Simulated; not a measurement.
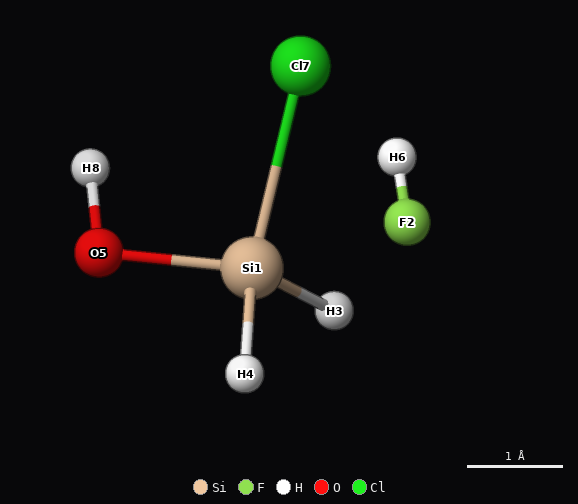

SiH4OClF (started from a transition state, displaced along its imaginary mode), before the relaxation. Style: ball-and-stick. Shown at a tilt.

These are results of RKS PBE0-D4/def2-TZVP, not measurements.

Input file:
```yaml
crystal:
  periodic: [false, false, false]
  atoms:
    - {symbol: Si, position_ang: [-0.440057, -0.189099, -0.088934]}
    - {symbol: F, position_ang: [1.412295, -1.163120, 0.685601]}
    - {symbol: H, position_ang: [-0.488691, -0.883707, -1.410849]}
    - {symbol: H, position_ang: [-0.956279, -1.127711, 0.942071]}
    - {symbol: O, position_ang: [-1.489513, 1.032261, 0.206867]}
    - {symbol: H, position_ang: [1.746521, -0.557166, 0.488039]}
    - {symbol: Cl, position_ang: [1.293275, 1.065641, -0.581201]}
    - {symbol: H, position_ang: [-1.077452, 1.822802, -0.241593]}
basis:
  gaussian: {orbitals: def2-TZVP}
hamiltonian: {xc: pbe0, dispersion: d4}
relax: {f_tol: 0.005, max_steps: 200}
```

Run as
```bash
dft run in.yaml --threads 4 --pin off --events-out ev --progress --plain --max-ram 9574MiB
```

Question: Where does the relaxation end?

Answer: Over 17 accepted moves (19 points after the start) the energy falls by 76.1 kcal/mol. The largest force component goes from 24 to 0.0049 eV/Å. The line search rejected the trial steps at points 7, 12 of the run, counted from 0. The largest move after the best rigid fit is that of F2, 1.10 Å. Largest moves by element: F 1.10 Å, H 0.96 Å, Cl 0.83 Å, O 0.46 Å, Si 0.37 Å. Some distances before and after: Si1–F2 2.232 → 3.410 Å, H6–Cl7 1.996 → 2.257 Å, F2–H6 0.720 → 0.929 Å, Si1–Cl7 2.196 → 2.082 Å. Bond angles that change, for instance: H4–Si1–Cl7 142.2° → 107.5°, Si1–O5–H8 104.2° → 119.2°, O5–Si1–Cl7 96.9° → 110.0°. Among other motions, groups turn about Si1–O5 by about 35°. The run took 42 s on 4 threads of Arm Neoverse V1 (shared host).

Step by step:

| step | E − E(0), kcal/mol | largest force component, eV/Å | note |
| --- | --- | --- | --- |
| 0 | 0.00 | 23.6547 |  |
| 1 | -59.54 | 1.1220 |  |
| 2 | -64.86 | 1.1166 |  |
| 3 | -69.99 | 1.3056 |  |
| 4 | -73.17 | 1.4996 |  |
| 5 | -75.19 | 0.5060 |  |
| 6 | -75.75 | 0.2303 |  |
| 7 | -75.52 | 0.4380 | rejected |
| 8 | -75.85 | 0.4742 |  |
| 9 | -75.99 | 0.1341 |  |
| 10 | -76.04 | 0.0240 |  |
| 11 | -76.06 | 0.0285 |  |
| 12 | -76.05 | 0.2182 | rejected |
| 13 | -76.07 | 0.0169 |  |
| 14 | -76.07 | 0.0545 |  |
| 15 | -76.07 | 0.0710 |  |
| 16 | -76.07 | 0.0450 |  |
| 17 | -76.07 | 0.0018 |  |
| 18 | -76.08 | 0.0025 |  |
| 19 | -76.08 | 0.0049 |  |

The structure at the end:

```xyz
8

Si   -0.5953    0.1300    0.0199
F     2.1095   -1.9259    0.3145
H    -0.4712   -0.6841   -1.2068
H    -0.8468   -0.6494    1.2418
O    -1.7790    1.2450   -0.0832
H     2.1532   -0.9981    0.3245
Cl    1.2491    1.0688    0.2431
H    -1.8195    1.8135   -0.8538
```

After the run, drawn alike:

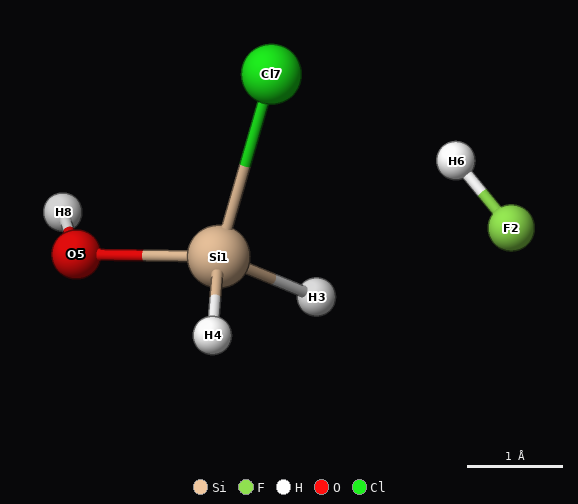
